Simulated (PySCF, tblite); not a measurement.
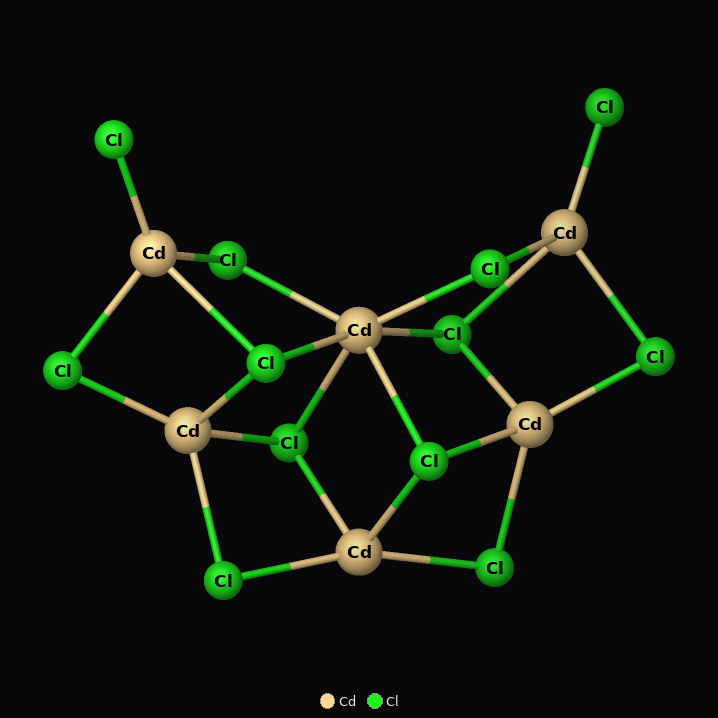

Ball-and-stick drawing of a structure. Every bond is drawn as one stick, whatever its order.

The geometry was computed by an optimisation with GFN2-xTB.

What does the picture show?

Formula Cd6Cl12. This geometry has C2 symmetry. Coordination, clear cases only: 1 Cd see-saw; 4 Cl trigonal pyramidal; 6 Cl bent.

More results for the same structure follow; atom numbers are the same in all pictures, views and colours differ.

**Bond orders**

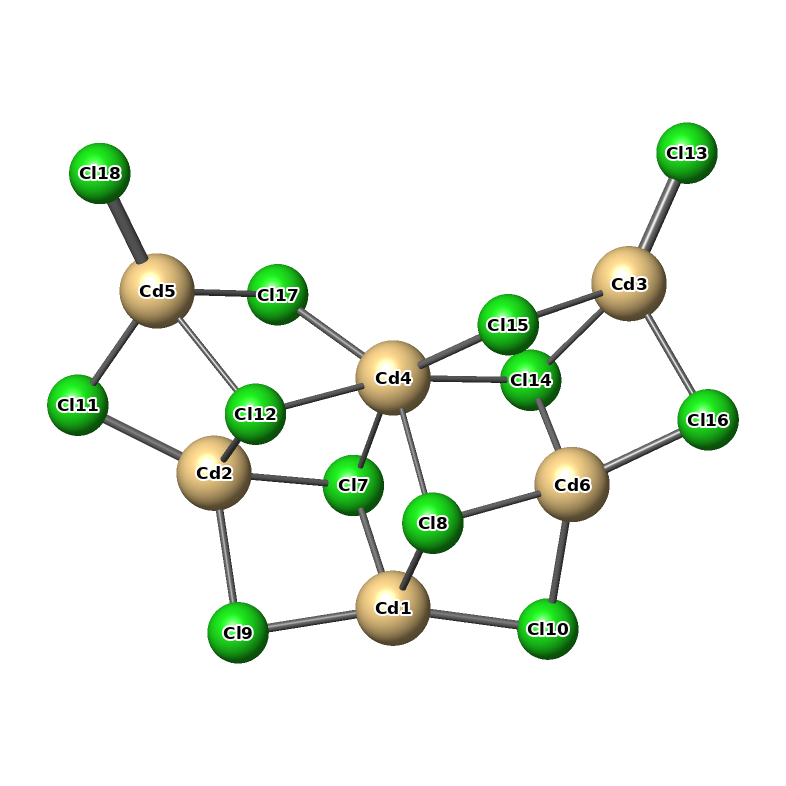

The thickness of each stick grows with its Mayer bond order. Level of theory: PBE0/def2-SVP, core potentials on Cd (PySCF 2.14.0).

List the Mayer bond orders of Cd1–Cl7, Cd1–Cl9, Cd4–Cl7, Cd4–Cl12, Cd4–Cl15, Cd3–Cl16, Cd3–Cl14, Cd3–Cl15, Cd3–Cl13, Cd2–Cl7, Cd2–Cl9, Cd2–Cl12, Cd2–Cl11 (one bond of each equivalent set).

```
    bond  Mayer order  length (Å)
 Cd1–Cl7         0.41       2.460
 Cd1–Cl9         0.59       2.482
 Cd4–Cl7         0.26       2.718
Cd4–Cl12         0.33       2.672
Cd4–Cl15         0.48       2.523
Cd3–Cl16         0.40       2.561
Cd3–Cl14         0.28       2.635
Cd3–Cl15         0.34       2.571
Cd3–Cl13         1.06       2.268
 Cd2–Cl7         0.37       2.539
 Cd2–Cl9         0.47       2.561
Cd2–Cl12         0.40       2.494
Cd2–Cl11         0.67       2.405
```

**Electronic properties**

Level of theory: PBE0/def2-SVP, gas phase, core potentials on Cd (PySCF 2.14.0). Excitations: vertical, linear response.

**Estimate the dipole moment.**

8.56 D.

**What is the HOMO energy (Kohn–Sham orbital)?**

−8.27 eV.

**Estimate the HOMO–LUMO gap.**

5.01 eV.

**Give the lowest vertical singlet excitation at this level.**

4.49 eV.

**Charges**

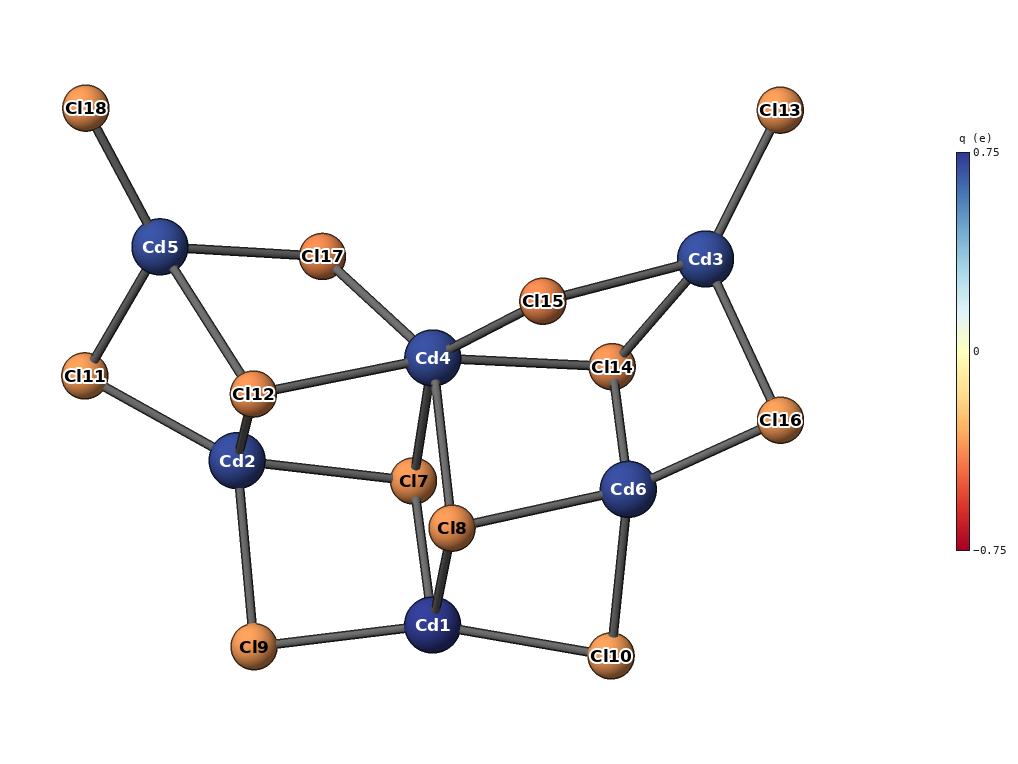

Atoms are coloured by their Mulliken charges. Properties computed with PBE0/def2-SVP, gas phase, core potentials on Cd (PySCF 2.14.0).

List the Mulliken charges.

```json
{"atom": "Cd1", "value (e)": "0.73"}
{"atom": "Cd2", "value (e)": "0.69"}
{"atom": "Cd3", "value (e)": "0.68"}
{"atom": "Cd4", "value (e)": "0.68"}
{"atom": "Cd5", "value (e)": "0.68"}
{"atom": "Cd6", "value (e)": "0.69"}
{"atom": "Cl7", "value (e)": "−0.34"}
{"atom": "Cl8", "value (e)": "−0.34"}
{"atom": "Cl9", "value (e)": "−0.33"}
{"atom": "Cl10", "value (e)": "−0.33"}
{"atom": "Cl11", "value (e)": "−0.33"}
{"atom": "Cl12", "value (e)": "−0.36"}
{"atom": "Cl13", "value (e)": "−0.34"}
{"atom": "Cl14", "value (e)": "−0.36"}
{"atom": "Cl15", "value (e)": "−0.37"}
{"atom": "Cl16", "value (e)": "−0.33"}
{"atom": "Cl17", "value (e)": "−0.37"}
{"atom": "Cl18", "value (e)": "−0.34"}
```

**Polarisability**

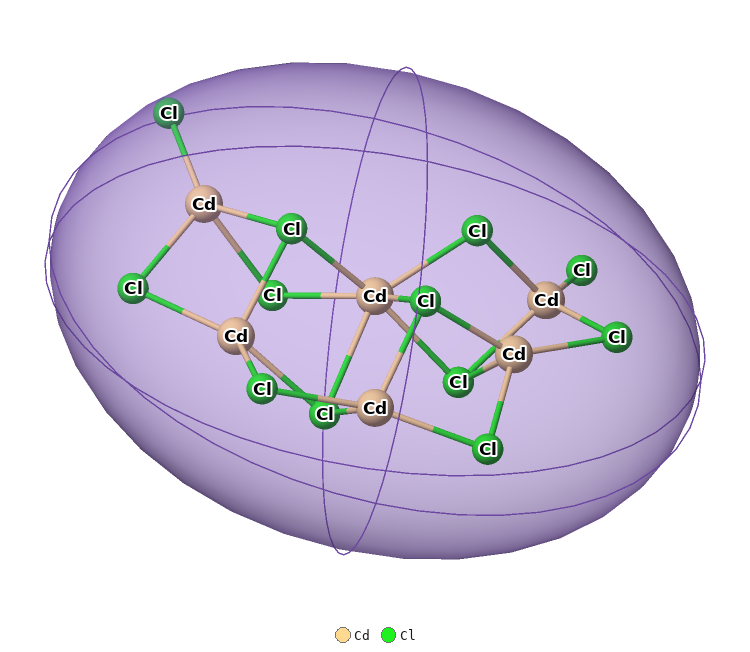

The ellipsoid shows the static dipole polarisability: its half-axes are proportional to the principal values. Computed with PBE0/def2-SVP, core potentials on Cd (PySCF 2.14.0).

**Give the principal values, the mean and the anisotropy.**

Principal values 181.0, 281.5, 308.4 bohr³; mean 257.0 bohr³ (38.08 Å³); anisotropy 116.3 bohr³, so the longest axis is 1.70 times the shortest.

Mulliken values depend strongly on the basis set and can even reverse the polarity of a bond. The geometry is semi-empirical. Around Cd such bond lengths and angles can be off by a tenth of an ångström or more and by several degrees, and values that hang on the shape move with them.

Wall-clock times with 18 atoms in the input: TDDFT PBE0/def2-SVP in PySCF, 8.1 min, on 2 threads of Arm Neoverse V1. The times give a sense of scale. The hosts were shared, so the times are rough.
